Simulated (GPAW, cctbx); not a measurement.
# Convergence of structure factors with the cutoff: NaF

NaF (space group Fm3̄m, No. 225); a = 4.663 Å. Three structure factors of the conventional cell, by PBE in GPAW, with cutoffs from 300 eV to 750 eV on a 7 × 7 × 7 mesh. The cell and the atoms were relaxed with PBE first.

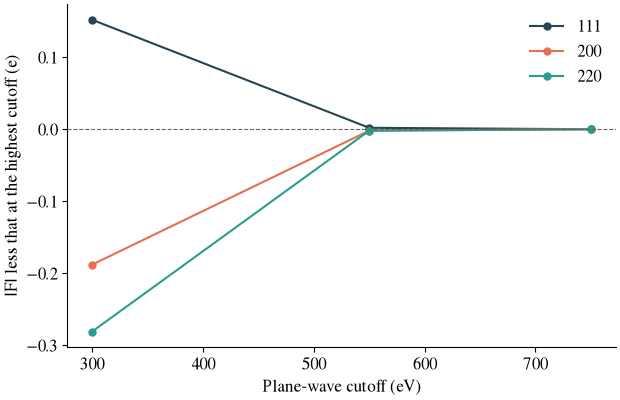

At 300 eV the worst of the three is off by 0.281 e from the last run. From 550 eV on, all three stay within 0.005 e of it. Bonding changes these structure factors by 1.12, 1.00 and 0.25 e.

Values given without a source come from calculations.

Wall times of the underlying runs (NaF), on shared hosts:

| program | run | level | atoms | k-mesh | cutoff | hardware | runs | wall time |
| --- | --- | --- | --- | --- | --- | --- | --- | --- |
| GPAW | SCF and density | PBE | 2 | 7×7×7 | 550 eV | 4 MPI ranks of Arm Neoverse V1 | 1 | 4.5 s |
| cctbx | structure factors | – | – | – | – | 1 thread of Arm Neoverse V1 | 3 | 0.27 to 0.39 s each |
| GPAW | SCF and density | PBE | 2 | 7×7×7 | 300 eV | 4 MPI ranks of Arm Neoverse V1 | 1 | 3.9 s |
| GPAW | SCF and density | PBE | 2 | 7×7×7 | 750 eV | 4 MPI ranks of Arm Neoverse V1 | 1 | 5.6 s |

Each time is that of one step. Some steps read the files of earlier runs, which need not all be listed here.
